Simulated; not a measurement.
System: YCd₂Cl₄, space group F-43m (No. 216), 7 atoms in the cell.

```cif
data_structure
_symmetry_space_group_name_H-M 'F-43m'
_symmetry_Int_Tables_number 216
_cell_length_a 11.7078
_cell_length_b 11.7078
_cell_length_c 11.7078
_cell_angle_alpha 90.000
_cell_angle_beta 90.000
_cell_angle_gamma 90.000
_cell_volume 1604.81
loop_
_atom_site_label
_atom_site_type_symbol
_atom_site_symmetry_multiplicity
_atom_site_Wyckoff_symbol
_atom_site_fract_x
_atom_site_fract_y
_atom_site_fract_z
_atom_site_occupancy
Y1 Y 4 a 0.00000 0.00000 0.00000 1
Cd1 Cd 4 c 0.25000 0.25000 0.25000 1
Cd2 Cd 4 b 0.50000 0.00000 0.00000 1
Cl1 Cl 16 e 0.62489 0.12489 0.87511 1
```

Computed with an electronic-structure code: DFT PBE, scalar-relativistic, plane waves, PAW, no spin polarisation, 6×6×6 k mesh, 420 eV cutoff.

Predict the main features of the band structure. The path is Γ–X–U|K–Γ–L–W–X.

A metal: bands cross the Fermi level along this path. At Γ the nearest levels lie 0.49 eV below and 0.11 eV above the Fermi level. 4 bands within 1.5 eV of the Fermi level are narrower than 0.3 eV along the path; they lie between 0.1 and 0.2 eV and signal localised states.

The structure is an invented one, so it need not be a known or stable phase. The electron count is odd and the run has no spin polarisation, so a magnetic state may lie lower.

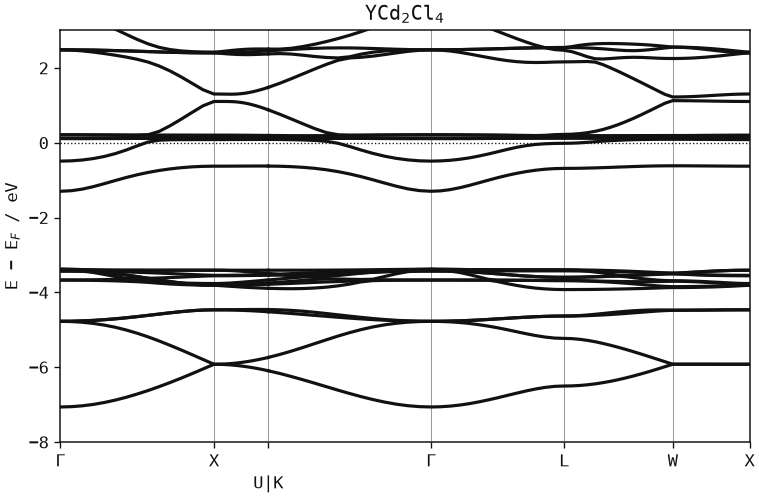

Band structure. Energies are counted from the Fermi level.

The PBE single point behind this (7 atoms in its input) took 5.6 min on one thread of Intel Xeon at 2.5 GHz (Skylake/Cascade Lake), with a peak memory of 1.3 GiB. The command was `dft run input.yaml --threads 1 --pin off --max-ram 2560MiB --backend cpu --events-out ev --progress --plain --runs-dir out`. The host was shared with other jobs. The program was a development build.
